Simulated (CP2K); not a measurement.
# Bridging oxygens in 60SiO₂–30CaO–10Al₂O₃ (mol %) glass

A 60SiO₂–30CaO–10Al₂O₃ (mol %) glass at 2.57 g/cm³. 87 atoms were held at 4000 K as a melt, then quenched to 300 K at 800 K/ps, with the pair potential of Pedone and co-workers (2006). After that cell and atoms were relaxed with PBE in CP2K.

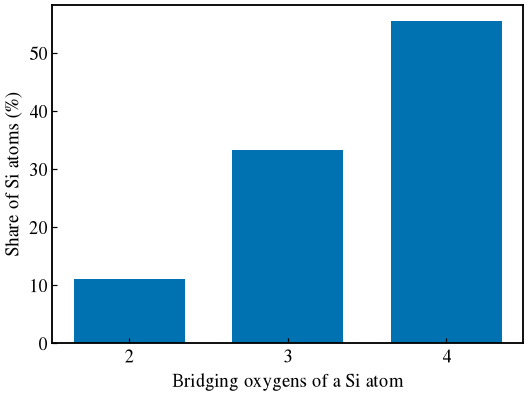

All 18 Si atoms have four oxygen neighbours. Bonds to Ca aren't counted here. An oxygen bridges where it is bound to two or more Si or Al atoms: 42 of the 54 oxygens do, 12 hang on one such atom. On average a Si atom has 3.44 bridging oxygens. Neighbouring units (each a Si or Al atom with its oxygens) share one corner each, never an edge.

Values given without a source come from calculations.

Run time: 35 min on 2 MPI ranks of Intel Xeon 6975P-C (Granite Rapids), shared host (CP2K, relaxation, PBE, Ca3Al2Si6O18, 87 atoms, k-mesh 1×1×1, basis DZVP-MOLOPT-SR-GTH).
